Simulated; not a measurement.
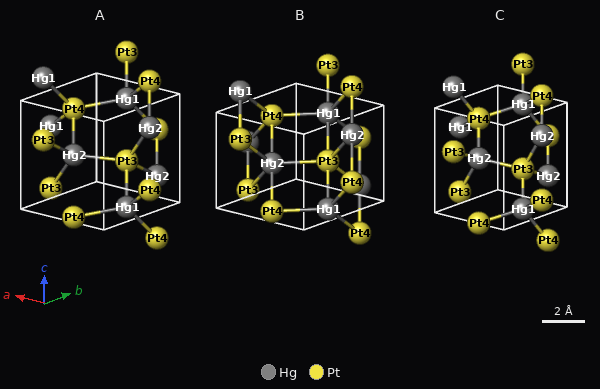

3 geometries from one relaxation of solid HgPt (built on the wurtzite_186 type) (coarse preliminary run), in shuffled order. The picture is a ball-and-stick view of the cell of the calculation, seen from a free direction.

Case: wurtzite type (P6_3mc, No. 186).

All numbers below come from DFT PBE, scalar-relativistic, plane waves, PAW. Settings: plane-wave cutoff 420 eV; k-point mesh 6 × 6 × 4; occupations gaussian; smearing width 0.1 eV; no spin polarisation; cell and atoms relaxed; force threshold 0.04 eV/Å; at most 70 steps.

Put them in the order of the run, from the start to the converged end.

Answer. C, A, B. They are steps 0, 11, 19, at +10.426 eV per cell of the calculation, +1.252 eV per cell of the calculation relative to the last. The largest moves relative to the cell, 0.32 Å, are those of Hg1, Hg2, Pt3 and Pt4. Hg2 goes along −c. Largest moves by element: Hg 0.32 Å, Pt 0.32 Å. Cell: a = b 3.711 → 4.698 Å (+26.6 %), c 5.943 → 5.439 Å (−8.5 %). Volume +46.7 %. Some distances before and after: Hg1–Pt3 3.672 → 2.720 Å, Hg1–Pt4 2.254 → 2.713 Å, Hg1–Pt3 (another image) 2.271 → 2.720 Å. New bonds form: Hg1–Pt3 (3.67 → 2.72 Å), Hg2–Pt4 (3.67 → 2.72 Å). Among the angles between lasting bonds that change: Hg1–Pt3–Hg2 108.1° → 90.0°, Pt3–Hg1–Pt4 108.1° → 90.0°, Hg2–Pt3–Hg2 110.8° → 120.0°. The space group (tolerance 0.01 Å) goes from P6_3mc (No. 186) to P6_3/mmc (No. 194). The energy falls by 10.426 eV per cell of the calculation in 17 accepted moves (19 points after the start). The largest force component goes from 0.35 to under 0.0001 eV/Å. The pressure goes from 109.72 to −0.06 GPa. The SCF was repeated twice at an unchanged geometry on a basis and grid sized afresh for the cell, which shifted the energy by 0.398 eV per cell of the calculation at most.

The PBE cell relaxation behind this (4 atoms in its input) took 2 min (wall time) on one thread of Arm Neoverse V2, with a peak memory of 0.38 GiB. Launch command: `dft run input.yaml --threads 1 --pin off --max-ram 2560MiB --backend cpu --events-out ev --progress --plain --runs-dir out`. The host was shared, so the time is rough. The program was a development build.
